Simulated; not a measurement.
**Wannier-function calculation of SiC**

- system: SiC (R-3m, 4 atoms in the cell)
- method: maximally localised Wannier functions of PBE bands, plane waves, PAW, no spin polarisation

The structure was built on a prototype by a generator. The geometry comes from this level: r2SCAN. It belongs to a series of runs on one base structure; here: anion p.

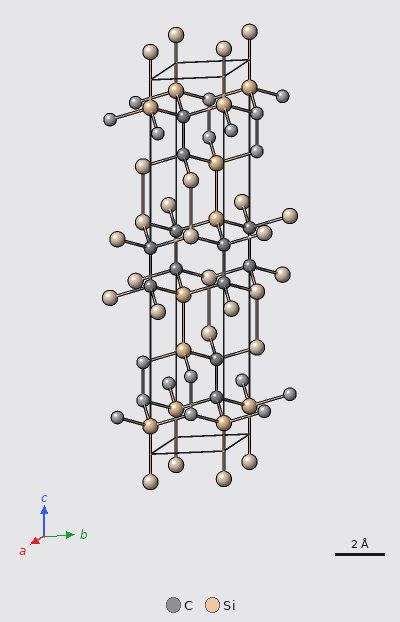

*The structure (ball-and-stick view of the cell 3 times as large as that of the calculation, set on its symmetry axes, seen slightly off an axis; neighbours outside the cell are drawn fainter). An atom can appear more than once, as a periodic image.*

Near neighbours in the periodic cell (some may lie outside the picture): C has 1 C at 1.62 Å and 3 Si at 1.90 Å; Si has 3 C at 1.90 Å and 1 Si at 2.38 Å.

**The input**
```yaml
crystal:
  lattice:
    - [1.5415877827, 0.8900361213, 5.3212273245]
    - [-1.5415877827, 0.8900361213, 5.3212273245]
    - [0.0, -1.7800722426, 5.3212273245]
  atoms:
    - { symbol: C, position: [0.449191069, 0.449191069, 0.449191069] }
    - { symbol: Si, position: [0.9254740595, 0.9254740595, 0.9254740595] }
    - { symbol: Si, position: [0.0745259405, 0.0745259405, 0.0745259405] }
    - { symbol: C, position: [0.550808931, 0.550808931, 0.550808931] }
kpoints:
  mp_grid: { grid: [8, 8, 8] }
  band_path:
    path:
      - [[0.0, 0.0, 0.0], [0.5, 0.5, 0.5], [0.8146824081126, 0.1853175918874, 0.5]]
      - [[0.5, -0.1853175918874, 0.1853175918874], [0.5, -6.649549102373e-17, -1.797558666674e-16], [0.0, 0.0, 0.0], [0.3426587959437, -0.3426587959437, -9.104535759398e-17]]
      - [[0.6573412040563, 1.717714269325e-17, 0.3426587959437], [0.5, 1.181788463207e-16, 0.5], [0.0, 0.0, 0.0]]
    npoints: 10
hamiltonian:
  xc: pbe
scf:
  occupations: { method: fixed }
  n_extra_bands: 6
output:
  forces: false
  stress: false
  eigenvalues: true
  wannier:
    kmesh: [6, 6, 6]
    projections: [{ species: C, l: p, shell: 2 }]
    minimise: true
    write_hr: true
    conv_tol: 1.0e-08
    max_iter: 3000
  write_density: true
  write_potential: true
  elf: true
  volumetric_format: npy
```

**File wannier.win**
```
! dft wannier90 interface
! projections by site (counted from 0) and shell: 0 2P, 3 2P
! states of the run's bands (counted from 1): combinations of 1-8
! their least projectability: 0.5333
num_bands = 6
num_wann  = 6
num_iter  = 2000
conv_tol = 1e-8
conv_window = 5
guiding_centres = true
write_hr = true

begin unit_cell_cart
Ang
       1.5415877826815683       0.8900361213106412             5.3212273245
      -1.5415877826815683       0.8900361213106412             5.3212273245
                      0.0      -1.7800722426212832             5.3212273245
end unit_cell_cart

begin atoms_frac
C                0.449191069              0.449191069              0.449191069
Si              0.9254740595             0.9254740595             0.9254740595
Si              0.0745259405             0.0745259405             0.0745259405
C                0.550808931              0.550808931              0.550808931
end atoms_frac

mp_grid = 6 6 6
```

Machine: 4 threads of Arm Neoverse V1, 24 GiB of memory available, shared host.

Run as:
```bash
dft run input.yaml --threads 4 --pin off --max-ram 3686MiB --backend cpu --events-out ev --progress --plain --runs-dir out
```

**Log**
```
basis.fft_grid_basis auto: the FFT boxes are laid along the combinations [[1, -1, 0], [0, 1, 0], [0, -1, 1]] of the cell's own vectors, 3.083, 5.611 and 3.083 Å long. The dense box has 24×40×24 points. Along the cell's own vectors, as sized, it would have 40×40×40, 2.78 times as many. Of the 12 symmetry operations that the crystal satisfies within crystal.symmetry.tolerance (time reversal apart; of a slab, those that keep its plane) the dense box along the cell's own vectors carries 12, and the one as laid loses 8 of those. basis.fft_grid_basis: typed keeps the cell's own vectors: state it where this run's energies or levels are differenced outside the engine with another run's, or held beside a run that keeps those vectors. Those combinations have planes normal to reciprocal vector 3, as the cell's own vectors have. Each planar average written beside output.write_density, output.write_potential has a row for each plane of the box: 24. The volumetric files lie along those combinations, not along the cell's own vectors: a cube or XSF file states them, and fields.json those of NumPy files.
scf.n_extra_bands = 6 over 8 filled bands (N_el = 16.0): the run solves 14 bands
Engine: dft, aarch64-unknown-linux-gnu
Pseudopotentials: kind: paw
Pseudopotential: C, paw, valence charge 4, recommended cutoff 420 eV (normal), C.paw
Pseudopotential: Si, paw, valence charge 4, recommended cutoff 420 eV (normal), Si.paw
Functional definition: PBE
  parameter kappa = 0.804
  parameter beta = 0.06672455060314922
  exchange = pbe_x(kappa = kappa, mu = beta*pi^2/3)
  correlation = pbe_c(beta = beta)
Crystal: 4 atoms, lattice volume = 43.807 Å³
Basis set: ecut = 420 eV, 845 PW (Γ), FFT grids on a1−a2, a2, −a2+a3
Bands: 14, of which v1, the nominal top of the filled ones, is band 8 counted from 1 (7 counted from 0)
Symmetry: 12 space group operations
Space group: R-3m (ITA 166), of the structure as read, at distance tolerance 3.5e-5 Å
k-points: 65 of 512
Non-local potential: C, projectors of the file, l = 0: 2, l = 1: 2, l = 2: 1
Non-local potential: Si, projectors of the file, l = 0: 2, l = 1: 2, l = 2: 2
PAW form: soft (Blöchl's): semilocal exchange-correlation on the pseudo side does not see the compensation charge
PAW one-centre angular grid: C, 110 points (default); XC on 64 Gauss nodes
PAW one-centre angular grid: Si, 110 points (default); XC on 64 Gauss nodes
Initial density: superposition of atomic densities (neutral atoms: chi_scale 0, normalization atom), corrected by the library's trained network
Initial wavefunctions: pseudopotential atomic-orbital guess
Functional: x = pbe(κ = 0.804, μ = 0.2195149727645171), c = pbe(β = 0.06672455060314922)
SCF iter   1: F=—  HF=-1772.983393 eV  |F-HF|=—  |Δ(HF+E_count)|=         —  Δρ=3.90e-3  dr2=1.68e-2  ethr=1.77e-3  ⟨swp⟩=4.6  Hψ=4886  notcnv=0  defer=258
preconditioner: auto → none  [insulator: Δε(μ)=0.577 eV  Ē_g=12.349 eV  n_scr=2 (ndim 8)  ℏωp=22.4 eV  f_vac=0.000  ε∞_Penn≈4.3]
SCF iter   2: F=—  HF=-1772.981365 eV  |F-HF|=—  |Δ(HF+E_count)|=   2.03e-3  Δρ=2.95e-3  dr2=7.17e-3  ethr=1.05e-4  ⟨swp⟩=2.3  Hψ=1726  notcnv=0  defer=260
SCF iter   3: F=—  HF=-1772.980073 eV  |F-HF|=—  |Δ(HF+E_count)|=   1.29e-3  Δρ=1.11e-3  dr2=7.89e-4  ethr=4.48e-5  ⟨swp⟩=2.0  Hψ=1244  notcnv=0  defer=260
SCF iter   4: F=—  HF=-1772.980151 eV  |F-HF|=—  |Δ(HF+E_count)|=   7.77e-5  Δρ=3.65e-4  dr2=5.90e-5  ethr=4.93e-6  ⟨swp⟩=2.6  Hψ=1300  notcnv=0  defer=260
SCF iter   5: F=—  HF=-1772.980181 eV  |F-HF|=—  |Δ(HF+E_count)|=   3.03e-5  Δρ=8.36e-5  dr2=2.12e-6  ethr=3.69e-7  ⟨swp⟩=2.5  Hψ=1302  notcnv=0  defer=109
SCF iter   6: F=-1772.980184 eV  HF=-1772.980184 eV  |F-HF|=6.62e-8  |Δ(HF+E_count)|=   2.23e-6  Δρ=1.59e-5  dr2=6.52e-8  ethr=6.25e-10  ⟨swp⟩=6.6  Hψ=5168  notcnv=0
SCF 1 converged in 6 iterations: F = -1772.980184 eV  dr2 = 6.52e-8
  greatest PAW one-centre occupation: 0.637 electrons in one spin orbital (limit 2), on the C atom at site 3 (counted from 0), in its partial waves of l = 0
NSCF: frozen V_eff on 73 k-points
NSCF: frozen V_eff on 35 k-points
the Wannier pass solved 35 of the 216 points of its mesh, and has the states at the others by symmetry: states obtained by the crystal's operations at points that were solved too leave a residual of 3.01e-13 eV (read by the count's bands and the next), within 8.33e-6 eV
SCF converged after 6 iterations
Free energy (F): -1772.980184 eV
Harris-Foulkes:  -1772.980184 eV  (|F-HF|=6.62e-8)
Internal energy: -1772.980184 eV  (E = F + TS)
E sigma→0 (E₀):  -1772.980184 eV
Fermi energy:    9.762530 eV
--- Per-component energies (eV) ---
  E_band       = 48.408530
  E_kinetic    = 267.018995
  E_local      = -260.981688  (includes V_loc(G=0)·N_el)
  E_nonlocal   = 104.491828
  E_hartree    = 86.248882
  E_xc         = -209.378547
  E_vxc        = -216.552971  (∫ρ·V_xc dr)
  E_paw        = -1223.927288  (= ΣΔE_a)
  E_vpaw       = -18.065431  (= ΣTr[D̂ρ^β])
  E_aug_tail   = 0.000026  (compensation charges beyond the density's cutoff)
  E_ewald      = -536.452392
  E_smearing   = -0.000000  (= −TS)
  E_closure    = -0.000000  (closes the sum)
  Σ components = -1772.980184   (vs F -1772.980184, Δ=0.00e0)
--- Band table (eV; the first three rows and the last of 65) ---
  k-point 0: bands = ["-6.7139", "-2.8353", "0.2426", "7.1789", "7.1789", "8.8014", "9.7625", "9.7625", "13.3262", "13.4856", "15.8196", "15.8196", "16.1295", "16.2676"]
  k-point 1: bands = ["-6.4575", "-2.6125", "0.5050", "5.9896", "6.8838", "8.5374", "8.6729", "9.3646", "13.6061", "14.1745", "14.9267", "15.9441", "16.2692", "16.8710"]
  k-point 2: bands = ["-5.7185", "-1.9681", "1.1400", "3.8955", "6.2853", "6.2886", "8.0334", "8.6094", "12.8575", "14.1155", "14.8546", "16.3658", "16.9619", "17.5270"]
  k-point 64: bands = ["-6.3665", "-4.1424", "3.4004", "4.9465", "7.1809", "7.1809", "9.7022", "9.7022", "13.3292", "15.3590", "15.5025", "15.5025", "17.0604", "17.6716"]
Wannier search: line search 1 of at most 3000: gauge-dependent spread (as the search counts it) 1.6122530 Å², largest recent change 1.6e-1 Å² and fall left 2.0e-3 Å² against conv_tol 1.0e-8 Å², 0 stops escaped
```

**File rho_z.tsv**
```
# z_ang	rho[e/angstrom^3]
# format = dft-planar-average/11
# lattice	1.541587783	0.890036121	5.321227324
# lattice	-1.541587783	0.890036121	5.321227324
# lattice	0.000000000	-1.780072243	5.321227324
# sites	4
# site	6	0.000000000	-0.000000000	7.170743371
# site	14	0.000000000	-0.000000000	14.773973561
# site	14	0.000000000	-0.000000000	1.189708413
# site	6	0.000000000	-0.000000000	8.792938603
0.000000	2.440309e-1
0.233795	2.483005e-1
0.467589	2.606392e-1
0.701384	2.798919e-1
0.935178	3.046870e-1
1.168973	3.337004e-1
1.402768	3.654943e-1
1.636562	3.979363e-1
1.870357	4.279348e-1
2.104152	4.523623e-1
2.337946	4.694817e-1
2.571741	4.792622e-1
2.805535	4.824023e-1
3.039330	4.792622e-1
3.273125	4.694817e-1
3.506919	4.523623e-1
3.740714	4.279348e-1
3.974509	3.979363e-1
4.208303	3.654943e-1
4.442098	3.337004e-1
4.675892	3.046870e-1
4.909687	2.798919e-1
5.143482	2.606392e-1
5.377276	2.483005e-1
```

**File v_z.tsv**
```
# z_ang	v_es[eV]	v_tot[eV]
# format = dft-planar-average/11
# xc	pbe
# density_cutoff_ev	1680
# datasets	C=:simpson_from_first_knot:soft	Si=:simpson_from_first_knot:soft
# lattice	1.541587783	0.890036121	5.321227324
# lattice	-1.541587783	0.890036121	5.321227324
# lattice	0.000000000	-1.780072243	5.321227324
# sites	4
# site	6	0.000000000	-0.000000000	7.170743371
# site	14	0.000000000	-0.000000000	14.773973561
# site	14	0.000000000	-0.000000000	1.189708413
# site	6	0.000000000	-0.000000000	8.792938603
0.000000	-2.037689e0	-1.311700e1
0.233795	-1.767970e0	-1.283071e1
0.467589	-9.955799e-1	-1.201027e1
0.701384	1.697467e-1	-1.080299e1
0.935178	1.540900e0	-9.446258e0
1.168973	2.817059e0	-8.213140e0
1.402768	3.687500e0	-7.359452e0
1.636562	4.074505e0	-6.993419e0
1.870357	3.983576e0	-7.160385e0
2.104152	3.440430e0	-7.801368e0
2.337946	2.676793e0	-8.629779e0
2.571741	2.055903e0	-9.281275e0
2.805535	1.828573e0	-9.518597e0
3.039330	2.055903e0	-9.281275e0
3.273125	2.676793e0	-8.629779e0
3.506919	3.440430e0	-7.801368e0
3.740714	3.983576e0	-7.160385e0
3.974509	4.074505e0	-6.993419e0
4.208303	3.687500e0	-7.359452e0
4.442098	2.817059e0	-8.213140e0
4.675892	1.540900e0	-9.446258e0
4.909687	1.697467e-1	-1.080299e1
5.143482	-9.955799e-1	-1.201027e1
5.377276	-1.767970e0	-1.283071e1
```

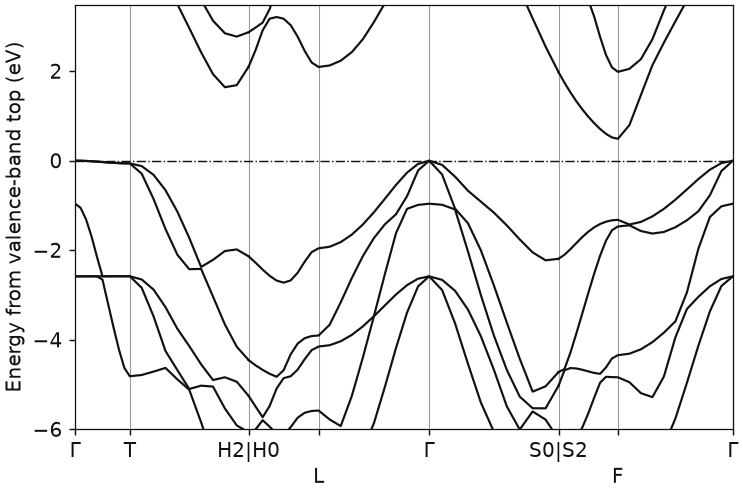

*Band structure along Γ–T–H2|H0–L–Γ–S0|S2–F–Γ, with energies from the valence-band top.*

There is a gap of 0.49 eV on this path, indirect, from Γ to F.

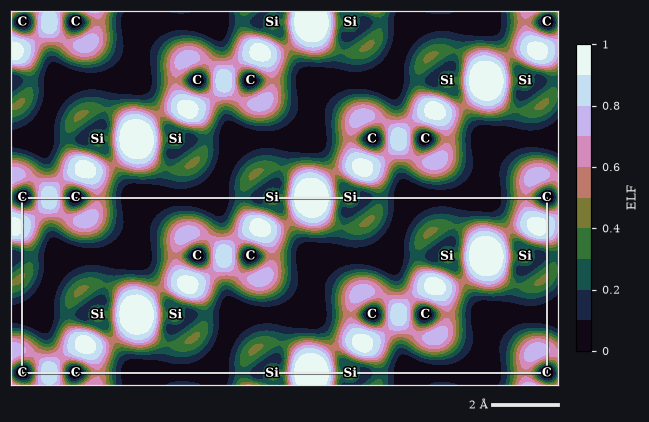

*ELF on the (110) plane of the conventional cell.*

Atoms in the plane: C and Si. C–C (1.62 Å): the ELF peaks at about 0.90 between the atoms (a shared electron pair). Si–Si (2.38 Å): the ELF peaks at about 1 between the atoms (localised, shared-pair bonding). In a PAW calculation such maps are meaningful between the atoms, not at the nuclei.

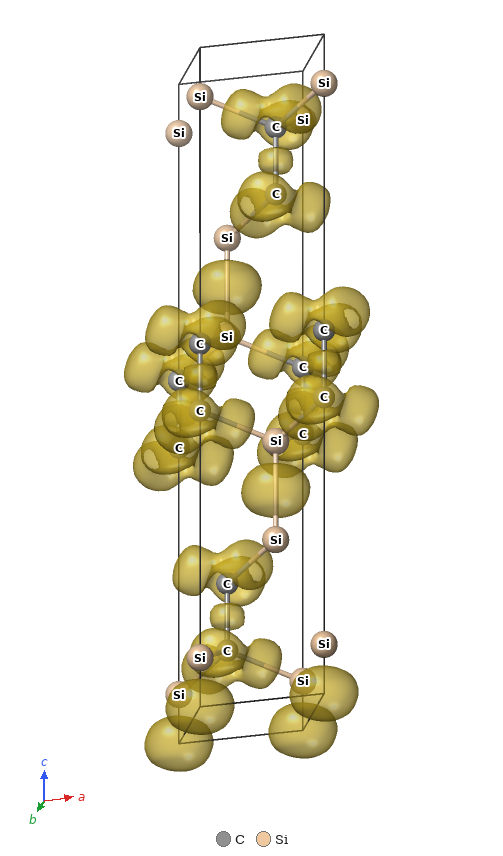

*Isosurface of the electron localisation function at 0.75 (yellow), seen at an oblique angle. Core shells and regions of very low density are left out. Sticks mark near contacts. The outline is the cell set on symmetry axes.*

Along the contacts the grid gives the following. C–C (1.62 Å): the ELF peaks at about 0.90 between the atoms, which marks a covalent bond. Si–C (1.90 Å): the ELF peaks at about 0.95 between the atoms (localised, shared-pair bonding).

**Summary**

| quantity | value |
| --- | --- |
| outcome | converged |
| space group (tolerance 0.01 Å) | R-3m (166) |
| electrons treated | 16 |
| free energy | −1772.9802 eV |
| total spread of the Wannier functions | 11.434 Å² |
| Fermi energy | 9.763 eV |
| gap on the k-point mesh | 0.49 eV |
| wall time | 1.8 s (CPU time 5.8 s) |
| peak memory | 0.33 GiB |
